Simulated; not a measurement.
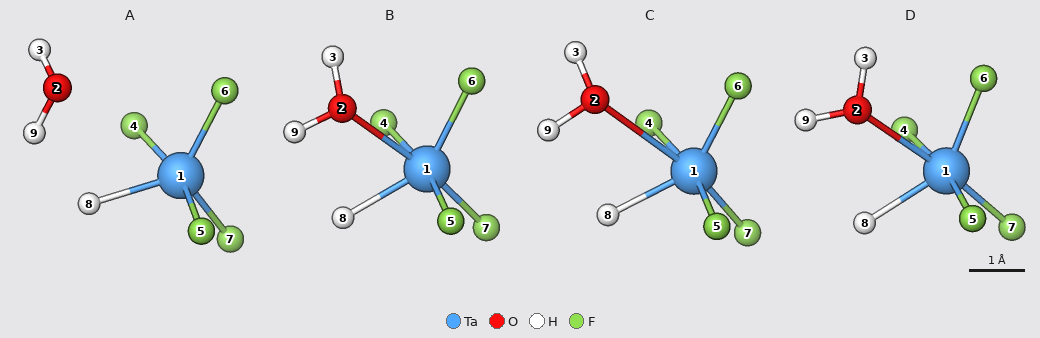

4 geometries from one relaxation of TaH3OF4, in shuffled order. A ball-and-stick model, seen from a free direction.

The run was meant to prepare an end point of a later path (reaction) calculation, from a guessed geometry; whether the relaxed structure still is that end point isn't judged here.

Level of theory: RKS B3LYP-D4/def2-SVP. Set-up: no spin polarisation; force threshold 0.03 eV/Å; at most 50 steps.

Put them in the order of the run, from the start to the converged end.

A, C, B, D. They are steps 0, 3, 5, 11, at +0.651 eV, +0.315 eV, +0.107 eV relative to the last. The atom that moves furthest after the best rigid fit is H3 (0.93 Å). Largest moves by element: H 0.93 Å, O 0.67 Å, F 0.45 Å, Ta 0.29 Å. Some distances before and after: Ta1–O2 3.206 → 2.283 Å, Ta1–H3 3.604 → 2.859 Å, Ta1–H9 3.064 → 2.932 Å, Ta1–F6 1.866 → 1.909 Å. New bonds form, among them: Ta1–O2 (3.21 → 2.28 Å). Bond angles that change, for instance: F6–Ta1–H8 124.8° → 139.2°, F7–Ta1–H8 113.6° → 105.9°, F6–Ta1–F7 121.5° → 114.9°. Over 11 geometry steps the energy falls by 0.651 eV. The largest force component goes from 0.82 to 0.021 eV/Å.

The B3LYP-D4/def2-SVP relaxation behind this (9 atoms in its input) took 29 s on 4 threads of Arm Neoverse V1, with a peak memory of 0.28 GiB. The command was `dft run input.yaml --threads 4 --pin off --max-ram 5120MiB --backend cpu --events-out ev --progress --plain --runs-dir out`. The host was shared with other jobs. The program was a development build.
